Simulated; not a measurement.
# Elastic response of random alloy of the diamond Si-Ge line, x = 0.625 (64 atoms)

Aim: relax random alloy of the diamond Si-Ge line, x = 0.625 (64 atoms), then change its volume and shape to read moduli from the stress.

Calculated with an electronic-structure code; Kohn-Sham DFT, RPBE, PAW (set soft_2), plane waves.

## Step 1: Set-up

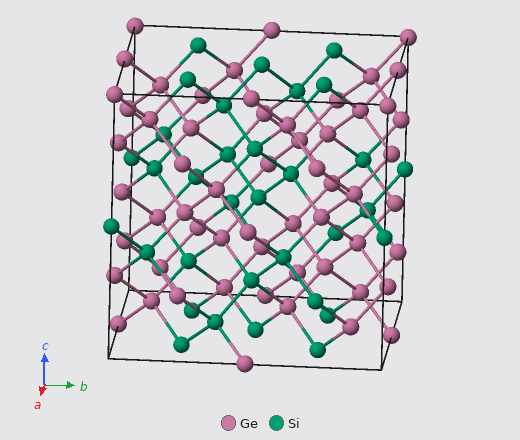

The cell as given, slightly off an axis (germanium pink, silicon teal). Bonds to atoms that aren't drawn are left out. Some periodic images of atoms are drawn too.

The cell holds 64 atoms: 40 Ge and 24 Si. Cell: a = 11.302 Å, b = 11.302 Å, c = 11.302 Å, α = 90.0°, β = 90.0°, γ = 90.0°. It derives from Si and Ge. Diamond Si-Ge: 64 atoms, 40 of 64 Si sites given to Ge at random, cell and internal coordinates interpolated linearly between the end members (Vegard's rule); not relaxed, displaced by a Gaussian of 0.02 Å. Lattice constants are starting values near those of PBE.

Limits known from the start: Sampling is at Γ alone.

## Step 2: Single point at the start

The forces at the start show how far the geometry lies from a minimum of this functional.

Contents of input.yaml:

```yaml
crystal:
  lattice:
    - [11.30175, 0.0, 0.0]
    - [0.0, 11.30175, 0.0]
    - [0.0, 0.0, 11.30175]
  atoms:
    - { symbol: Ge, position: [0.99926, 0.9999, 0.99622] }
    - { symbol: Ge, position: [0.1279, 0.12183, 0.12351] }
    - { symbol: Ge, position: [0.00089, 0.2478, 0.24813] }
    - { symbol: Si, position: [0.12339, 0.37598, 0.37906] }
    - { symbol: Ge, position: [0.25007, 0.99802, 0.25095] }
    - { symbol: Ge, position: [0.37395, 0.12497, 0.37708] }
    - { symbol: Si, position: [0.24868, 0.25002, 0.99845] }
    - { symbol: Ge, position: [0.37472, 0.37545, 0.12325] }
    - { symbol: Si, position: [0.9994, 0.99958, 0.49887] }
    - { symbol: Si, position: [0.1229, 0.12248, 0.62473] }
    - { symbol: Ge, position: [0.99952, 0.25395, 0.74569] }
    - { symbol: Ge, position: [0.1252, 0.37566, 0.87741] }
    - { symbol: Ge, position: [0.25089, 0.99851, 0.75] }
    - { symbol: Ge, position: [0.37596, 0.12445, 0.87636] }
    - { symbol: Si, position: [0.24669, 0.25306, 0.5026] }
    - { symbol: Si, position: [0.37441, 0.37608, 0.62508] }
    - { symbol: Ge, position: [0.99853, 0.50016, 0.00177] }
    - { symbol: Ge, position: [0.12433, 0.62434, 0.12487] }
    - { symbol: Si, position: [0.00077, 0.75226, 0.24888] }
    - { symbol: Si, position: [0.1259, 0.87538, 0.37171] }
    - { symbol: Ge, position: [0.24926, 0.49977, 0.24993] }
    - { symbol: Ge, position: [0.37558, 0.62139, 0.37508] }
    - { symbol: Si, position: [0.2488, 0.74745, 0.00093] }
    - { symbol: Ge, position: [0.3763, 0.87384, 0.12649] }
    - { symbol: Ge, position: [0.99932, 0.50012, 0.49806] }
    - { symbol: Ge, position: [0.1278, 0.62029, 0.62484] }
    - { symbol: Ge, position: [0.00123, 0.7464, 0.74966] }
    - { symbol: Ge, position: [0.12486, 0.87646, 0.87721] }
    - { symbol: Ge, position: [0.24929, 0.49755, 0.75242] }
    - { symbol: Si, position: [0.37716, 0.62418, 0.87562] }
    - { symbol: Ge, position: [0.25068, 0.751, 0.50036] }
    - { symbol: Si, position: [0.37749, 0.87192, 0.62684] }
    - { symbol: Ge, position: [0.50067, 0.99962, 0.00208] }
    - { symbol: Ge, position: [0.62085, 0.12706, 0.12568] }
    - { symbol: Si, position: [0.49799, 0.25077, 0.24946] }
    - { symbol: Ge, position: [0.62958, 0.37825, 0.37578] }
    - { symbol: Ge, position: [0.74873, 0.99897, 0.24942] }
    - { symbol: Si, position: [0.87401, 0.1234, 0.37395] }
    - { symbol: Si, position: [0.74951, 0.24909, 0.99876] }
    - { symbol: Si, position: [0.87336, 0.37951, 0.12239] }
    - { symbol: Ge, position: [0.49819, 0.00077, 0.49943] }
    - { symbol: Si, position: [0.62575, 0.12641, 0.62723] }
    - { symbol: Ge, position: [0.50133, 0.24824, 0.75196] }
    - { symbol: Si, position: [0.62188, 0.3748, 0.87412] }
    - { symbol: Ge, position: [0.74812, 0.00105, 0.74968] }
    - { symbol: Ge, position: [0.8768, 0.12238, 0.8765] }
    - { symbol: Ge, position: [0.75088, 0.25022, 0.49749] }
    - { symbol: Ge, position: [0.87455, 0.37226, 0.62131] }
    - { symbol: Si, position: [0.5058, 0.50172, 0.00317] }
    - { symbol: Ge, position: [0.62424, 0.62623, 0.12623] }
    - { symbol: Ge, position: [0.50106, 0.75001, 0.2496] }
    - { symbol: Ge, position: [0.62134, 0.87608, 0.37575] }
    - { symbol: Si, position: [0.75198, 0.49951, 0.25308] }
    - { symbol: Si, position: [0.87421, 0.62278, 0.37666] }
    - { symbol: Si, position: [0.74917, 0.74778, 0.00022] }
    - { symbol: Ge, position: [0.87634, 0.87543, 0.12588] }
    - { symbol: Si, position: [0.50727, 0.50145, 0.50271] }
    - { symbol: Si, position: [0.62149, 0.62565, 0.62637] }
    - { symbol: Ge, position: [0.49936, 0.74845, 0.7507] }
    - { symbol: Ge, position: [0.62444, 0.87395, 0.87703] }
    - { symbol: Si, position: [0.75236, 0.50054, 0.7492] }
    - { symbol: Ge, position: [0.87591, 0.62647, 0.87612] }
    - { symbol: Ge, position: [0.74743, 0.7494, 0.50064] }
    - { symbol: Ge, position: [0.8761, 0.8767, 0.62634] }
kpoints:
  mp_grid: { grid: [1, 1, 1] }
hamiltonian:
  xc: rpbe
scf:
  occupations: { method: fixed }
output:
  forces: true
```

On the command line:

```bash
$ dft run input.yaml --threads 4 --pin off --max-ram 8192MiB --backend cpu --events-out ev --progress --plain --runs-dir out
```

Numbers of over 12 decimals in the logs are rounded to 6 here.

The log of the run:

```text
[...]
Pseudopotentials: kind: paw
Pseudopotential: Ge, paw, valence charge 14, recommended cutoff 420 eV (normal), Ge.paw
Pseudopotential: Si, paw, valence charge 4, recommended cutoff 420 eV (normal), Si.paw
[...]
Crystal: 64 atoms, lattice volume = 1443.567 Å³
Basis set: ecut = 420 eV, 28257 PW (Γ), exchange–correlation on 160×160×160 points (8 copies of the dense FFT grid, shifted against one another)
Bands: 394, of which v1, the nominal top of the filled ones, is band 328 counted from 1 (327 counted from 0)
Symmetry: 1 space group operations
Space group: P1 (ITA 1), of the structure as read, at distance tolerance 1.1e-4 Å
k-points: 1
[...]
Initial density: superposition of atomic densities (neutral atoms: chi_scale 0, normalization atom), corrected by the library's trained network
Initial wavefunctions: pseudopotential atomic-orbital guess
[...]
SCF iter   1: F=—  HF=-187352.184219 eV  |F-HF|=—  |Δ(HF+E_count)|=         —  Δρ=3.63e-3  dr2=1.12e-1  ethr=1.77e-3  ⟨swp⟩=4.0  Hψ=1190  notcnv=0  defer=61
preconditioner: auto → Resta (q_TF=auto, 2.392 Å⁻¹)  ε∞=2.6  [insulator: Δε(μ)=0.484 eV  Ē_g=19.755 eV  n_scr=340 (ndim 8)  ℏωp=25.0 eV  f_vac=0.024  ε∞_Penn≈2.6]
[...]
SCF iter   8: F=—  HF=-187352.183406 eV  |F-HF|=—  |Δ(HF+E_count)|=   9.74e-6  Δρ=5.10e-6  dr2=3.54e-7  ethr=1.11e-9  ⟨swp⟩=2.0  Hψ=661  notcnv=0  defer=55
SCF iter   9: F=-187352.183407 eV  HF=-187352.183407 eV  |F-HF|=8.69e-8  |Δ(HF+E_count)|=   1.11e-6  Δρ=1.54e-6  dr2=9.22e-8  ethr=1.52e-11  ⟨swp⟩=4.0  Hψ=1181  notcnv=0
SCF 1 converged in 9 iterations: F = -187352.183407 eV  dr2 = 9.22e-8
[...]
SCF converged after 9 iterations
Free energy (F): -187352.183407 eV
Harris-Foulkes:  -187352.183407 eV  (|F-HF|=8.69e-8)
Internal energy: -187352.183407 eV  (E = F + TS)
E sigma→0 (E₀):  -187352.183407 eV
Fermi energy:    7.459006 eV
--- Per-component energies (eV) ---
[...]
Σ components = -187352.183407   (vs F -187352.183407, Δ=0.00e0)
--- Forces (eV/Å), atoms counted from 1 ---
  atom   1  Ge     0.21641967    -0.12569964     0.73324226
  atom   2  Ge    -0.03840932     0.41582812    -0.28203272
  atom   3  Ge    -0.33221046     0.55266301     0.28360667
  atom   4  Si     0.28240808    -0.44281039    -0.47062914
[...]
atom  64  Ge     0.09273402    -0.13670786    -0.37857857
  max |Σ_I F_I| component: 1.35e-5 eV/Å
```

Wall time 13 s (4 threads of Arm Neoverse V1, shared host); peak memory 1.8 GiB.

The r.m.s. force at the start is 0.39 eV/Å.

## Step 3: Cell and atoms relaxed

Cell and atoms are freed together, to release stress as well as forces.

Contents of input.yaml:

```yaml
crystal:
  lattice:
    - [11.30175, 0.0, 0.0]
    - [0.0, 11.30175, 0.0]
    - [0.0, 0.0, 11.30175]
  atoms:
    [... the 64 atom lines of step 2 ...]
kpoints:
  mp_grid: { grid: [1, 1, 1] }
hamiltonian:
  xc: rpbe
scf:
  occupations: { method: fixed }
output:
  forces: true
relax:
  f_tol: 0.05
  max_steps: 150
  cell: {}
```

The log of the run:

```text
[...]
Crystal: 64 atoms, lattice volume = 1443.567 Å³
Basis set: ecut = 420 eV, 28257 PW (Γ), exchange–correlation on 160×160×160 points (8 copies of the dense FFT grid, shifted against one another)
Bands: 394, of which v1, the nominal top of the filled ones, is band 328 counted from 1 (327 counted from 0)
Symmetry: 1 space group operations
[...]
k-points: 1
[...]
SCF iter   1: F=—  HF=-187352.184217 eV  |F-HF|=—  |Δ(HF+E_count)|=         —  Δρ=3.63e-3  dr2=1.12e-1  ethr=1.77e-3  ⟨swp⟩=4.0  Hψ=1190  notcnv=0  defer=61
[...]
SCF iter   9: F=-187352.183407 eV  HF=-187352.183407 eV  |F-HF|=8.63e-8  |Δ(HF+E_count)|=   1.11e-6  Δρ=1.54e-6  dr2=9.26e-8  ethr=1.52e-11  ⟨swp⟩=4.0  Hψ=1181  notcnv=0
SCF 1 converged in 9 iterations: F = -187352.183407 eV  dr2 = 9.26e-8
[...]
relax step   1: F+E_penalty+E_count = -187352.18340746 eV  Δ(F+E_penalty+E_count) = +0.000e0 eV  max|allowed force component| = 1.010e0 eV/Å  Δτ_max = 0.0000 Å  P = +1.589 GPa  Ω = 1443.567 Å³  (9 SCF iters, dr2 threshold 1.00e-7 eV, accepted)
[...]
relax step   2: F+E_penalty+E_count = -187353.37292827 eV  Δ(F+E_penalty+E_count) = -1.190e0 eV  max|allowed force component| = 2.450e-1 eV/Å  Δτ_max = 0.1148 Å  P = +0.103 GPa  Ω = 1470.754 Å³  energy of the carried Pulay correction = -3.604e-3 eV  (8 SCF iters, dr2 threshold 6.40e-6 eV, accepted)
[...]
relax step   3: F+E_penalty+E_count = -187353.42760720 eV  Δ(F+E_penalty+E_count) = -5.468e-2 eV  max|allowed force component| = 3.341e-2 eV/Å  Δτ_max = 0.0353 Å  P = -0.029 GPa  Ω = 1473.675 Å³  energy of the carried Pulay correction = -3.987e-3 eV  (6 SCF iters, dr2 threshold 3.75e-6 eV, accepted)
[...]
relax step   4: F+E_penalty+E_count = -187353.43306316 eV  Δ(F+E_penalty+E_count) = -5.456e-3 eV  max|allowed force component| = 3.082e-3 eV/Å  Δτ_max = 0.0060 Å  P = +0.001 GPa  Ω = 1473.020 Å³  energy of the carried Pulay correction = -3.901e-3 eV  (6 SCF iters, dr2 threshold 1.38e-7 eV, accepted)
[...]
relax step   5: F+E_penalty+E_count = -187353.43582575 eV  Δ(F+E_penalty+E_count) = -2.763e-3 eV  max|allowed force component| = 3.066e-3 eV/Å  Δτ_max = 0.0000 Å  P = +0.004 GPa  Ω = 1473.020 Å³  stress off target by 1.09e-2 GPa  SCF on the basis re-selected at this cell (its energy is not comparable with the rows above)  (9 SCF iters)
basis re-selected at this cell: Δ(F+E_penalty+E_count) = -2.763e-3 eV, ΔP = +0.004 GPa vs the last step (what re-selecting the basis moved, of the pressure what is left beyond the Pulay correction that the steps carried, after the strain that the cell walked since its last selection, [...]
SCF converged after 9 iterations
Free energy (F): -187353.435826 eV
[...]
Internal energy: -187353.435826 eV  (E = F + TS)
E sigma→0 (E₀):  -187353.435826 eV
Fermi energy:    7.185012 eV
[...]
--- Forces (eV/Å), atoms counted from 1 ---
  atom   1  Ge     0.00009771    -0.00036665     0.00080549
  atom   2  Ge    -0.00057412    -0.00073848     0.00051818
  atom   3  Ge    -0.00143706    -0.00053697    -0.00092959
  atom   4  Si     0.00011622    -0.00058553     0.00158017
  atom   5  Ge    -0.00017198    -0.00053009    -0.00085233
  atom   6  Ge    -0.00103263     0.00045180    -0.00023428
  atom   7  Si    -0.00092545     0.00079059    -0.00074158
  atom   8  Ge     0.00040278     0.00033617     0.00122164
  atom   9  Si     0.00102500     0.00121924    -0.00057184
  atom  10  Si    -0.00018301    -0.00010544     0.00133789
  atom  11  Ge     0.00122500     0.00055917    -0.00173575
  atom  12  Ge     0.00027468     0.00023789    -0.00084343
  atom  13  Ge     0.00124485     0.00071307    -0.00100418
  atom  14  Ge    -0.00031309     0.00032311     0.00142534
[...]
atom  63  Ge     0.00144615    -0.00110539     0.00024321
  atom  64  Ge    -0.00109464    -0.00038581     0.00136661
  max |Σ_I F_I| component: 8.49e-7 eV/Å
--- Stress (GPa, compression-positive) ---
        0.004851       0.005487       0.000264
        0.005487       0.004631      -0.003302
        0.000264      -0.003302       0.003914
  P = ⅓ Tr σ = 0.0045 GPa (0.045 kbar)
--- Relaxed structure (4 steps of the walk, 4 accepted, 1 SCFs on fresh bases) ---
  F+E_penalty+E_count = -187353.43582575 eV   max|allowed force component| = 3.066e-3 eV/Å   (the final SCF, on the basis selected at the relaxed cell)
  cell:  # Å, volume = 1473.0204 Å³
    - [11.378513, -0.000803996, -0.000916932]
    - [-0.000803996, 11.378844, 0.000360243]
    - [-0.000916932, 0.000360243, 11.376930]
  atoms:
    - { symbol: Ge, position: [1.000160, 0.999157, 1.000717] }
    - { symbol: Ge, position: [0.125912, 0.127944, 0.124616] }
    - { symbol: Ge, position: [-0.00236868, 0.252075, 0.252886] }
    - { symbol: Si, position: [0.125570, 0.372458, 0.377614] }
[...]
- { symbol: Ge, position: [0.877480, 0.877506, 0.621307] }
```

Wall time 64 s (4 threads); peak memory 1.8 GiB.

The relaxation converged after 4 steps, with a largest force component of 0.0031 eV/Å.

## Step 4: Single point at the relaxed geometry

The electronic structure is read at the final geometry, in a run of its own.

Contents of input.yaml:

```yaml
crystal:
  lattice:
    - [11.37851, -0.0008, -0.00092]
    - [-0.0008, 11.37884, 0.00036]
    - [-0.00092, 0.00036, 11.37693]
  atoms:
    - { symbol: Ge, position: [0.00016, 0.99916, 0.00072] }
    - { symbol: Ge, position: [0.12591, 0.12794, 0.12462] }
    - { symbol: Ge, position: [0.99763, 0.25208, 0.25289] }
    - { symbol: Si, position: [0.12557, 0.37246, 0.37761] }
    - { symbol: Ge, position: [0.24692, 0.99836, 0.25234] }
    - { symbol: Ge, position: [0.37412, 0.12947, 0.37665] }
    [... 52 atom lines left out ...]
    - { symbol: Ge, position: [0.49785, 0.74595, 0.74885] }
    - { symbol: Ge, position: [0.62623, 0.87216, 0.87605] }
    - { symbol: Si, position: [0.74442, 0.49929, 0.75077] }
    - { symbol: Ge, position: [0.86906, 0.62356, 0.87464] }
    - { symbol: Ge, position: [0.75053, 0.74278, 0.4998] }
    - { symbol: Ge, position: [0.87748, 0.87751, 0.62131] }
kpoints:
  mp_grid: { grid: [1, 1, 1] }
hamiltonian:
  xc: rpbe
scf:
  occupations: { method: fixed }
output:
  forces: true
  stress: true
  populations: intrinsic
  dos:
    method: { smearing: { sigma: 0.08 } }
    de: 0.1
    projected: { site_lists: { Ge: [Ge], Si: [Si] } }
  eigenvalues: true
  write_density: true
  write_potential: true
  volumetric_format: npy
```

The log of the run:

```text
[...]
Crystal: 64 atoms, lattice volume = 1473.019 Å³
Basis set: ecut = 420 eV, 28671 PW (Γ), exchange–correlation on 160×160×160 points (8 copies of the dense FFT grid, shifted against one another)
Bands: 394, of which v1, the nominal top of the filled ones, is band 328 counted from 1 (327 counted from 0)
Symmetry: 1 space group operations
[...]
k-points: 1
[...]
SCF iter   1: F=—  HF=-187353.432409 eV  |F-HF|=—  |Δ(HF+E_count)|=         —  Δρ=3.56e-3  dr2=1.13e-1  ethr=1.77e-3  ⟨swp⟩=4.0  Hψ=1235  notcnv=0  defer=62
[...]
SCF iter  10: F=-187353.435825 eV  HF=-187353.435825 eV  |F-HF|=6.93e-8  |Δ(HF+E_count)|=   2.72e-7  Δρ=8.07e-7  dr2=7.60e-9  ethr=1.52e-11  ⟨swp⟩=18.0  Hψ=3131  notcnv=0
SCF 1 converged in 10 iterations: F = -187353.435825 eV  dr2 = 7.60e-9
[...]
SCF converged after 10 iterations
Free energy (F): -187353.435825 eV
[...]
Internal energy: -187353.435825 eV  (E = F + TS)
E sigma→0 (E₀):  -187353.435825 eV
Fermi energy:    7.185038 eV
[...]
--- Forces (eV/Å), atoms counted from 1 ---
  atom   1  Ge     0.00011885    -0.00088670     0.00030574
  atom   2  Ge    -0.00053593     0.00023276     0.00026155
  atom   3  Ge    -0.00150246    -0.00115394    -0.00131146
  atom   4  Si     0.00045323    -0.00102899     0.00218437
  atom   5  Ge    -0.00004375    -0.00098459    -0.00029461
  atom   6  Ge    -0.00077917     0.00007784    -0.00002252
  atom   7  Si    -0.00090150     0.00039875    -0.00045149
  atom   8  Ge     0.00072222    -0.00015870     0.00123328
  atom   9  Si     0.00051341     0.00102925    -0.00064086
  atom  10  Si    -0.00010301     0.00060947     0.00126423
  atom  11  Ge     0.00203462     0.00046620    -0.00128893
  atom  12  Ge    -0.00019003     0.00004415    -0.00145875
  atom  13  Ge     0.00178517     0.00016769    -0.00108284
  atom  14  Ge    -0.00063112     0.00099633     0.00108488
[...]
atom  63  Ge     0.00223522    -0.00086000    -0.00012690
  atom  64  Ge    -0.00138990    -0.00052169     0.00087150
  max |Σ_I F_I| component: 1.29e-6 eV/Å
--- Stress (GPa, compression-positive) ---
        0.004970       0.005268       0.000472
        0.005268       0.004781      -0.003521
        0.000472      -0.003521       0.003988
  P = ⅓ Tr σ = 0.0046 GPa (0.046 kbar)
--- Band table (eV) ---
[...]
--- intrinsic populations: 64 sites ---
  site symbol       q [e]
     0     Ge     13.9966
     1     Ge     14.0193
     2     Ge     14.0568
[...]
63     Ge     14.0144
  spilling = 0.000000 (of n_electrons = 656.000000)
```

Wall time 27 s (4 threads); peak memory 1.9 GiB.

Read from the output:

| Quantity | Value |
| --- | --- |
| free energy | -187353.4358 eV |
| free energy per atom | -2927.3974 eV/atom |
| SCF cycles | 10 |
| pressure | 0.00458 GPa |
| r.m.s. force component | 0.00101 eV/Å |
| longest force | 0.00353 eV/Å |
| Fermi energy | 7.185 eV |
| gap (highest filled to lowest empty level) | 0.4263 eV |

Intrinsic-atomic-orbital charges by element:

```tsv
element	coordination	atoms	mean charge (e)	spread	least	most
Ge	all	40	-0.0253	0.0176	-0.057	0.0061
Si	all	24	0.0422	0.0181	0.0152	0.0763
```

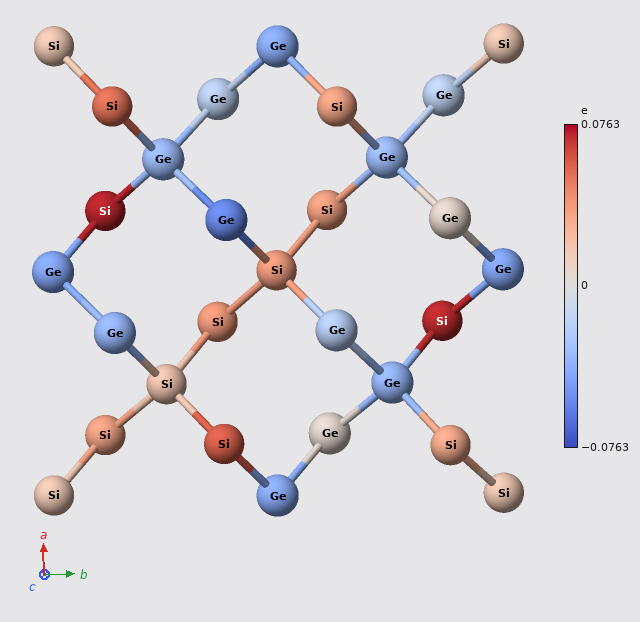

Atoms coloured by intrinsic-atomic-orbital charge. Drawn is a slice 5 Å thick, seen along the normal of the ab plane.

Charge against the make-up of the first shell:

```tsv
Si neighbours of Si	atoms	mean charge (e)
0	5	0.073
1	3	0.052
2	13	0.034
3	3	0.018
```

States in the cell by windows of 1 eV, zero at the Fermi level; the larger projections on atomic orbitals stand beside the total:

```tsv
from (eV)	to (eV)	total	Ge p	Si p	Ge s	Si s
-10	-9	5.6	0.8	0.4	2.0	2.3
-9	-8	31.6	6.4	4.4	14.3	6.3
-8	-7	11.1	3.5	2.3	2.3	2.9
-7	-6	13.6	3.8	2.7	5.2	1.8
-6	-5	11.7	3.6	2.2	2.4	3.4
-5	-4	11.6	2.8	2.5	3.7	2.6
-4	-3	48.4	28.2	18.2	0.9	0.7
-3	-2	15.0	8.8	6.1	0.0	0.0
-2	-1	60.9	39.5	20.9	0.0	0.0
-1	0	3.8	2.6	1.1	0.0	0.0
0	1	24.4	7.2	5.2	6.9	3.3
1	2	18.1	7.7	4.8	3.0	1.5
2	3	33.1	13.3	8.4	4.2	3.3
3	4	18.8	8.3	5.5	0.6	0.6
```

The curve was stored every 0.100 eV, coarse against its broadening of 0.08 eV, so these counts are rough.

With fixed occupations the program's Fermi level is the highest filled level.

Between -25 and -10 eV lie 440 more states.

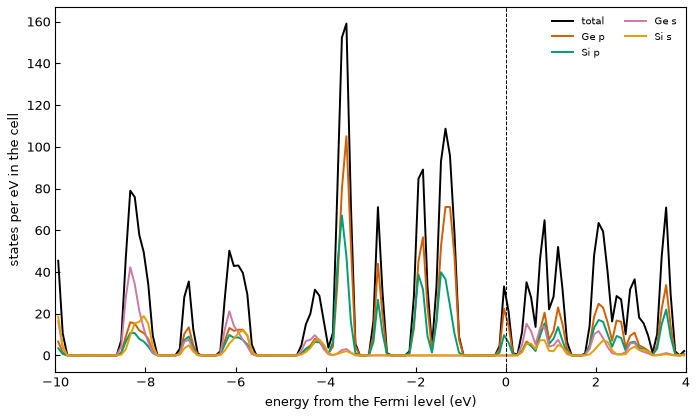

Total and projected density of states, with the broadening of the input.

The levels nearest the highest filled one (over half full), pooled over k-points and spins:

```tsv
level less the highest filled one (eV)	occupation
-1.17	2
-1.15	2
-1.13	2
-0.0124	2
-0.0082	2
0	2
0.426	0
0.470	0
0.514	0
0.569	0
0.746	0
0.782	0
```

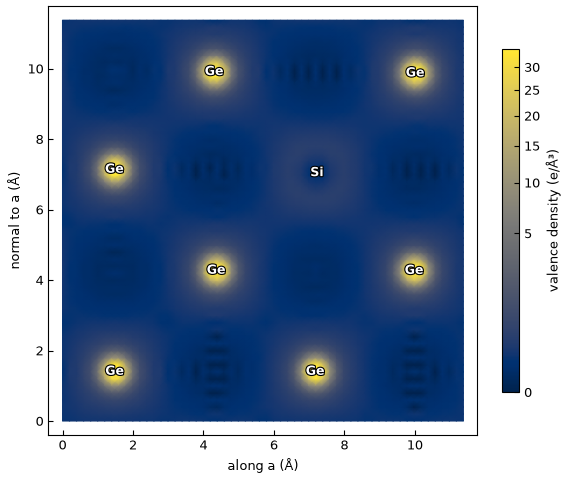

Valence density in the ac plane at fractional y = 0.001, with atoms of Ge and Si within 0.2 Å of it. It is the smooth field of the valence electrons, not physical close to the nuclei. The map starts off the cell's origin, so that atoms lie inside it. The colour scale is stretched toward low values.

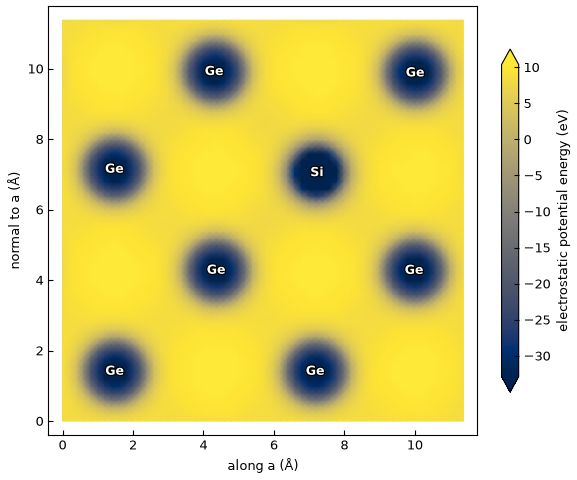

Electrostatic potential energy in the ac plane at fractional y = 0.001, with atoms of Ge and Si within 0.2 Å of it. With pseudopotentials it is smooth inside the atoms' cores, unlike the true potential. The map starts off the cell's origin, so that atoms lie inside it.

Filled and empty levels are parted by 0.426 eV at Γ alone; the mesh holds the band edges only if they fold onto it, so the gap at this level can be narrower or closed, while semilocal functionals tend to narrow gaps against experiment. Mean intrinsic-atomic-orbital charges: Ge -0.03, Si +0.04 e. Charges this small depend on the projection, at times even in sign. The charge on Si changes by -0.019 e for each Si neighbour that takes the place of another kind, on average. The largest share in the top eV of filled states is Ge p (70 % of the projected weight), and in the lowest eV of empty states Ge p (35 % of the projected weight).

(Part 1 of 3 ends here.)

[Logs are printed without paths, hosts, clocks, repeated set-up lines and the standing remarks that a program may print on its own settings, such as how far it seeks lower states.]

[Hosts, paths, dates, database ids (printed as entryN), source tags and the programs' standing remarks are cut or masked in the printed files.]
